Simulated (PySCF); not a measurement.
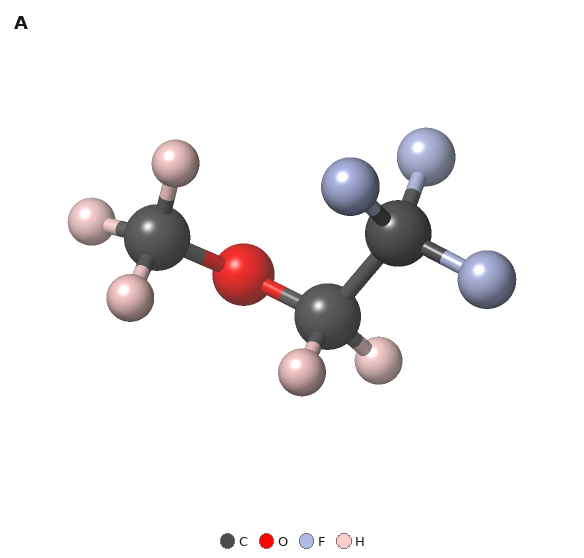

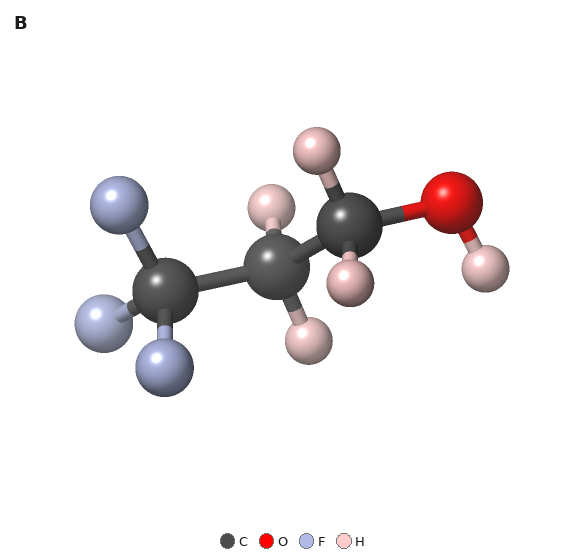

2 stationary structures of one formula. Geometries: PBE0-D3(BJ)/def2-SVP. Electronic energies: PBE0-D3(BJ)/def2-SVP (PySCF 2.14.0), without zero-point energy. No frequency run is at hand to confirm each as a minimum. Each is one conformer, not always the lowest.

How are they related?

They are constitutional isomers of C3H5F3O: A `COCC(F)(F)F`, B `OCCC(F)(F)F`.

Rank them by energy, lowest first.

B is lowest; A lies 0.477 eV above it.

Run times: of two timed runs behind this (PBE0-D3(BJ)/def2-SVP geometry optimisation; inputs of 12 atoms), the shorter needed 41 s of wall time and the longer 59 s, on one thread (processor not recorded).
